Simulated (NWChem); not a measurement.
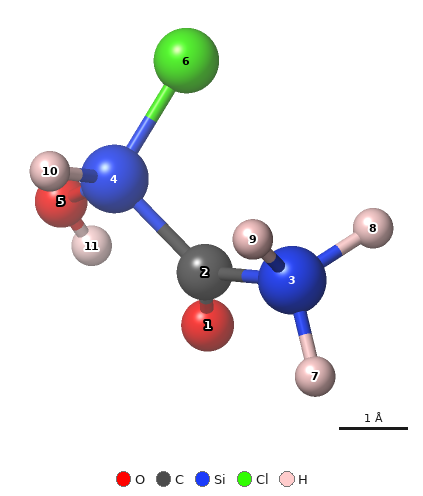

**Figure 1.** The structure (ball-and-stick view, seen at a tilt; atoms are numbered from 1 in the order of the input).

**CH5ClO2Si2: single-point calculation**

System: CH5ClO2Si2.
Method: SVWN5/6-31G*, RKS (NWChem 7.2.2).

The geometry comes from this level: PBE0-D4/def2-TZVP.

Input file:
```
start work
title "CH5ClO2Si2 SVWN5"
memory total 8000 mb

geometry units atomic noautosym nocenter noautoz
  O   -0.01171630  -3.28245428   0.90215525
  C    0.25001077  -1.16898458   0.03023562
  Si   1.15518958  -0.72962326  -3.48767854
  Si  -0.53460352   1.54163857   2.34496115
  O   -1.24211698   0.17026432   4.99964841
  Cl  -3.52925251   3.39262531   0.71129291
  H    2.84290398  -2.82986487  -4.25490734
  H   -1.21906232  -0.76137066  -4.98150704
  H    2.42603040   1.75574454  -3.79268033
  H    1.48003350   3.43174264   2.74085877
  H   -1.49363953  -1.62762111   4.82654949
end

basis spherical
  * library 6-31G*
end

dft
  xc slater vwn_5
  grid fine
  convergence energy 1e-08
  maxiter 100
  mulliken
  noprint "final vectors analysis"
end

task dft energy
```

Command:
```bash
export OMP_NUM_THREADS=1
nwchem work.nw > work.out
```

Log:
```
Northwest Computational Chemistry Package (NWChem) 7.2.2
             --------------------------------------------------------

           Job information
           ---------------

    nwchem branch   = 7.2.2
    use scalapack   = T
    input           = work.nw
    prefix          = work.
    data base       = ./work.db
    status          = startup
    nproc           =        1

           Memory information
           ------------------

    heap     =  262143998 doubles =   2000.0 Mbytes
    stack    =  262143995 doubles =   2000.0 Mbytes
    global   =  524288000 doubles =   4000.0 Mbytes (distinct from heap & stack)
    total    = 1048575993 doubles =   8000.0 Mbytes
    verify   = yes
    hardfail = no

           Directory information
           ---------------------

  0 permanent = .
  0 scratch   = .

                                NWChem Input Module
                                -------------------

                                 CH5ClO2Si2 SVWN5
                                 ----------------

                             Geometry "geometry" -> ""
                             -------------------------

 Output coordinates in a.u. (scale by  1.000000000 to convert to a.u.)

  No.       Tag          Charge          X              Y              Z
 ---- ---------------- ---------- -------------- -------------- --------------
    1 O                    8.0000    -0.01171630    -3.28245428     0.90215525
    2 C                    6.0000     0.25001077    -1.16898458     0.03023562
    3 Si                  14.0000     1.15518958    -0.72962326    -3.48767854
    4 Si                  14.0000    -0.53460352     1.54163857     2.34496115
    5 O                    8.0000    -1.24211698     0.17026432     4.99964841
    6 Cl                  17.0000    -3.52925251     3.39262531     0.71129291
    7 H                    1.0000     2.84290398    -2.82986487    -4.25490734
    8 H                    1.0000    -1.21906232    -0.76137066    -4.98150704
    9 H                    1.0000     2.42603040     1.75574454    -3.79268033
   10 H                    1.0000     1.48003350     3.43174264     2.74085877
   11 H                    1.0000    -1.49363953    -1.62762111     4.82654949

      Atomic Mass
      -----------

      O                 15.994910
      C                 12.000000
      Si                27.976930
      Cl                34.968850
      H                  1.007825

 Effective nuclear repulsion energy (a.u.)     428.1276674387

            Nuclear Dipole moment (a.u.)
            ----------------------------
        X                 Y               Z
 ---------------- ---------------- ----------------
   -55.8034234200    37.1000479900    38.0280925600

            XYZ format geometry
            -------------------
    11
 geometry
 O                    -0.00620000    -1.73700013     0.47740003
 C                     0.13230001    -0.61860004     0.01600000
 Si                    0.61130004    -0.38610003    -1.84560014
 Si                   -0.28290002     0.81580006     1.24090009
 O                    -0.65730005     0.09010000     2.64570019
 Cl                   -1.86760013     1.79530013     0.37640003
 H                     1.50440011    -1.49750011    -2.25160016
 H                    -0.64510004    -0.40290003    -2.63610019
 H                     1.28380009     0.92910007    -2.00700014
 H                     0.78320006     1.81600013     1.45040010
 H                    -0.79040006    -0.86130006     2.55410018

 ==============================================================================
                                internuclear distances
 ------------------------------------------------------------------------------
       center one      |      center two      | atomic units |       a.u.
 ------------------------------------------------------------------------------
    2 C                |   1 O                |     2.30120  |     2.30120
    3 Si               |   2 C                |     3.65898  |     3.65898
    4 Si               |   2 C                |     3.64980  |     3.64980
    5 O                |   4 Si               |     3.07060  |     3.07060
    6 Cl               |   4 Si               |     3.88110  |     3.88110
    7 H                |   3 Si               |     2.80143  |     2.80143
    8 H                |   3 Si               |     2.80528  |     2.80528
    9 H                |   3 Si               |     2.80804  |     2.80804
   10 H                |   4 Si               |     2.79070  |     2.79070
   11 H                |   5 O                |     1.82363  |     1.82363
 ------------------------------------------------------------------------------
                         number of included internuclear distances:         10
 ==============================================================================

 ==============================================================================
                                 internuclear angles
 ------------------------------------------------------------------------------
        center 1       |       center 2       |       center 3       |  degrees
 ------------------------------------------------------------------------------
    1 O                |   2 C                |   3 Si               |   120.18
    1 O                |   2 C                |   4 Si               |   114.67
    3 Si               |   2 C                |   4 Si               |   125.01
    2 C                |   3 Si               |   7 H                |   108.80
    2 C                |   3 Si               |   8 H                |   107.53
    2 C                |   3 Si               |   9 H                |   108.82
    7 H                |   3 Si               |   8 H                |   110.83
    7 H                |   3 Si               |   9 H                |   111.17
    8 H                |   3 Si               |   9 H                |   109.59
    2 C                |   4 Si               |   5 O                |   105.44
    2 C                |   4 Si               |   6 Cl               |   104.66
    2 C                |   4 Si               |  10 H                |   115.96
    5 O                |   4 Si               |   6 Cl               |   113.52
    5 O                |   4 Si               |  10 H                |   110.25
    6 Cl               |   4 Si               |  10 H                |   107.08
    4 Si               |   5 O                |  11 H                |   112.96
 ------------------------------------------------------------------------------
                            number of included internuclear angles:         16
 ==============================================================================

 Summary of "ao basis" -> "" (spherical)
 ------------------------------------------------------------------------------
       Tag                 Description            Shells   Functions and Types
 ---------------- ------------------------------  ------  ---------------------
 *                           6-31G*                   on all atoms

                                 NWChem DFT Module
                                 -----------------

                                 CH5ClO2Si2 SVWN5

                      Basis "ao basis" -> "ao basis" (spherical)
                      -----
  [basis functions not shown]

 Summary of "ao basis" -> "ao basis" (spherical)
 ------------------------------------------------------------------------------
       Tag                 Description            Shells   Functions and Types
 ---------------- ------------------------------  ------  ---------------------
 O                           6-31G*                  6       14   3s2p1d
 C                           6-31G*                  6       14   3s2p1d
 Si                          6-31G*                  8       18   4s3p1d
 Cl                          6-31G*                  8       18   4s3p1d
 H                           6-31G*                  2        2   2s

 Summary of "ao basis" -> "ao basis" (spherical)
 ------------------------------------------------------------------------------
       Tag                 Description            Shells   Functions and Types
 ---------------- ------------------------------  ------  ---------------------
 O                           6-31G*                  6       14   3s2p1d
 C                           6-31G*                  6       14   3s2p1d
 Si                          6-31G*                  8       18   4s3p1d
 Cl                          6-31G*                  8       18   4s3p1d
 H                           6-31G*                  2        2   2s

  Caching 1-el integrals
  itol2e modified to match energy
  convergence criterion.
  tol_rho modified to match energy
  convergence criterion.

            General Information
            -------------------
          SCF calculation type: DFT
          Wavefunction type:  closed shell.
          No. of atoms     :    11
          No. of electrons :    72
           Alpha electrons :    36
            Beta electrons :    36
          Charge           :     0
          Spin multiplicity:     1
          Use of symmetry is: off; symmetry adaption is: off
          Maximum number of iterations: 100
          AO basis - number of functions:   106
                     number of shells:    52
          Convergence on energy requested:  1.00D-08
          Convergence on density requested:  1.00D-05
          Convergence on gradient requested:  5.00D-04

              XC Information
              --------------
                        Slater Exchange Functional  1.000 local
                      VWN V Correlation Functional  1.000 local

             Grid Information
             ----------------
          Grid used for XC integration:  fine
          Radial quadrature: Mura-Knowles
          Angular quadrature: Lebedev.
          Tag              B.-S. Rad. Rad. Pts. Rad. Cut. Ang. Pts.
          ---              ---------- --------- --------- ---------
          O                   0.60       70          13.0       590
          C                   0.70       70          10.0       590
          Si                  1.10      123          12.0       770
          Cl                  1.00      123          12.0       770
          H                   0.35       60          13.0       590
          Grid pruning is: on
          Number of quadrature shells:   879
          Spatial weights used:  Erf1

          Convergence Information
          -----------------------
          Convergence aids based upon iterative change in
          total energy or number of iterations.
          Levelshifting, if invoked, occurs when the
          HOMO/LUMO gap drops below (HL_TOL):  1.00D-02
          DIIS, if invoked, will attempt to extrapolate
          using up to (NFOCK): 10 stored Fock matrices.

                    Damping( 0%)  Levelshifting(0.5)       DIIS
                  --------------- ------------------- ---------------
          dE  on:    start            ASAP                start
          dE off:    2 iters        100 iters           100 iters

      Screening Tolerance Information
      -------------------------------
          Density screening/tol_rho:  1.00D-11
          AO Gaussian exp screening on grid/accAOfunc:  18
          CD Gaussian exp screening on grid/accCDfunc:  20
          XC Gaussian exp screening on grid/accXCfunc:  20
          Schwarz screening/accCoul:  1.00D-09

      Superposition of Atomic Density Guess
      -------------------------------------

 Sum of atomic energies:       -1226.74531907

      Non-variational initial energy
      ------------------------------

 Total energy =   -1228.696187
 1-e energy   =   -2548.703907
 2-e energy   =     891.880053
 HOMO         =      -0.230962
 LUMO         =      -0.070362

  WARNING: movecs_in_org=atomic not equal to movecs_in=./work.movecs
   Time after variat. SCF:      1.3

     ---------------------------------------------
      Total Density - Mulliken Population Analysis
     ---------------------------------------------

    Atom       Charge   Shell Charges
 -----------   ------   -------------------------------------------------------
    1 O    8     8.77   2.00  0.96  3.05  0.93  1.81  0.02
    2 C    6     5.60   2.00  0.72  1.50  0.64  0.67  0.06
    3 Si  14    13.68   2.00  2.00  5.97  1.00  1.75  0.31  0.55  0.11
    4 Si  14    12.91   2.00  2.00  5.97  0.90  1.34  0.21  0.28  0.21
    5 O    8     9.01   2.00  0.93  3.15  0.90  2.01  0.01
    6 Cl  17    17.41   2.00  2.00  5.98  1.37  3.71  0.57  1.77  0.01
    7 H    1     1.04   0.47  0.57
    8 H    1     1.03   0.46  0.57
    9 H    1     1.05   0.47  0.59
   10 H    1     1.05   0.47  0.58
   11 H    1     0.44   0.35  0.10
   Time prior to 1st pass:      1.3

 Integral file          = ./work.aoints.0
 Record size in doubles =  65536        No. of integs per rec  =  43688
 Max. records in memory =    503        Max. records in file   = 831283
 No. of bits per label  =      8        No. of bits per value  =     64

 #quartets = 7.347D+05 #integrals = 1.271D+07 #direct =  0.0% #cached =100.0%

 Grid_pts file          = ./work.gridpts.0
 Record size in doubles =  12289        No. of grid_pts per rec  =   3070
 Max. records in memory =    244        Max. recs in file   =   4433155

           Memory utilization after 1st SCF pass:
           Heap Space remaining (MW):      226.18           226175558
          Stack Space remaining (MW):      262.14           262143156

   convergence    iter        energy       DeltaE   RMS-Dens  Diis-err    time
 ---------------- ----- ----------------- --------- --------- ---------  ------
 d= 0,ls=0.0,diis     1  -1225.3062335344 -1.65D+03  2.65D-02  1.82D+00     6.0
 d= 0,ls=0.0,diis     2  -1224.2049877365  1.10D+00  2.08D-02  1.18D+01     6.9
 d= 0,ls=0.0,diis     3  -1225.4554672874 -1.25D+00  5.84D-03  2.95D-01     7.8
 d= 0,ls=0.0,diis     4  -1225.4627061550 -7.24D-03  3.35D-03  2.19D-01     8.7
 d= 0,ls=0.0,diis     5  -1225.4860105255 -2.33D-02  8.46D-04  1.07D-02     9.8
  Resetting Diis
 d= 0,ls=0.0,diis     6  -1225.4869879206 -9.77D-04  3.70D-04  1.21D-03    10.8
 d= 0,ls=0.0,diis     7  -1225.4871643507 -1.76D-04  2.08D-04  6.98D-05    11.9
 d= 0,ls=0.0,diis     8  -1225.4871414430  2.29D-05  1.34D-04  2.50D-04    12.9
 d= 0,ls=0.0,diis     9  -1225.4871730674 -3.16D-05  2.55D-05  2.25D-05    14.0
 d= 0,ls=0.0,diis    10  -1225.4871752483 -2.18D-06  7.97D-06  1.63D-06    15.1
 d= 0,ls=0.0,diis    11  -1225.4871754352 -1.87D-07  1.40D-06  3.87D-08    16.1
 d= 0,ls=0.0,diis    12  -1225.4871754388 -3.59D-09  5.43D-07  3.85D-09    17.2

         Total DFT energy =    -1225.487175438760
      One electron energy =    -2552.109555298180
           Coulomb energy =      987.774799987192
    Exchange-Corr. energy =      -89.280087566435
 Nuclear repulsion energy =      428.127667438663

 Numeric. integr. density =       71.999998466695

     Total iterative time =     15.9s

     ---------------------------------------------
      Total Density - Mulliken Population Analysis
     ---------------------------------------------

    Atom       Charge   Shell Charges
 -----------   ------   -------------------------------------------------------
    1 O    8     8.31   2.00  0.92  2.84  0.96  1.57  0.03
    2 C    6     5.94   2.00  0.70  1.92  0.59  0.67  0.06
    3 Si  14    13.89   2.00  1.99  5.95  1.05  2.04  0.28  0.45  0.13
    4 Si  14    13.53   2.00  1.99  5.95  1.00  1.80  0.16  0.32  0.30
    5 O    8     8.61   2.00  0.89  2.94  0.93  1.83  0.02
    6 Cl  17    17.19   2.00  2.00  5.97  1.41  3.64  0.53  1.63  0.02
    7 H    1     0.99   0.47  0.51
    8 H    1     0.98   0.47  0.51
    9 H    1     1.01   0.48  0.53
   10 H    1     1.00   0.48  0.53
   11 H    1     0.55   0.44  0.11

     -------------------------------------------
      Total Density - Lowdin Population Analysis
     -------------------------------------------

    Atom       Charge   Shell Charges
 -----------   ------   -------------------------------------------------------
    1 O    8     8.13   1.99  0.85  2.70  0.71  1.82  0.06
    2 C    6     6.15   1.98  0.57  1.73  0.48  1.22  0.15
    3 Si  14    13.89   2.00  1.98  5.88  0.74  1.82  0.39  0.93  0.16
    4 Si  14    13.62   2.00  1.97  5.87  0.67  1.60  0.34  0.73  0.43
    5 O    8     8.46   1.99  0.85  2.79  0.71  2.09  0.03
    6 Cl  17    17.13   2.00  1.99  5.91  1.18  3.36  0.65  2.03  0.02
    7 H    1     0.98   0.46  0.52
    8 H    1     0.98   0.46  0.52
    9 H    1     1.00   0.47  0.53
   10 H    1     1.01   0.48  0.53
   11 H    1     0.65   0.42  0.23

 center of mass
 --------------
 x =  -0.85057072 y =   0.55387178 z =   0.58706410

 moments of inertia (a.u.)
 ------------------
        1621.694277321607         400.988475823864         283.619856325756
         400.988475823864        1390.353642664533        -187.845134166014
         283.619856325756        -187.845134166014        1081.538300028322

     Multipole analysis of the density
     ---------------------------------

     L   x y z        total         alpha         beta         nuclear
     -   - - -        -----         -----         ----         -------
     0   0 0 0     -0.000000    -36.000000    -36.000000     72.000000

     1   1 0 0      0.504165     28.153794     28.153794    -55.803423
     1   0 1 0     -0.186426    -18.643237    -18.643237     37.100048
     1   0 0 1     -0.371591    -19.199842    -19.199842     38.028093

     2   2 0 0    -43.122232   -155.072893   -155.072893    267.023555
     2   1 1 0      2.272619    113.822109    113.822109   -225.371599
     2   1 0 1      0.180441     92.454743     92.454743   -184.729045
     2   0 2 0    -44.862113   -200.990052   -200.990052    357.117990
     2   0 1 1     -1.372190    -61.132537    -61.132537    120.892884
     2   0 0 2    -42.950463   -296.715108   -296.715108    550.479752

 Parallel integral file used     291 records with       0 large values

 Task  times  cpu:       17.0s     wall:       17.2s
 Total times  cpu:       17.1s     wall:       17.2s
```

Summary:

| quantity | value |
| --- | --- |
| outcome | converged |
| total energy | −1225.487175 hartree |
| basis functions | 106 |
| dipole moment | 1.66 D |
| hardware | 1 thread of Arm Neoverse N1, 90 GiB of memory available, host not shared |
| wall time | 17 s |
| peak memory | 0.23 GiB |
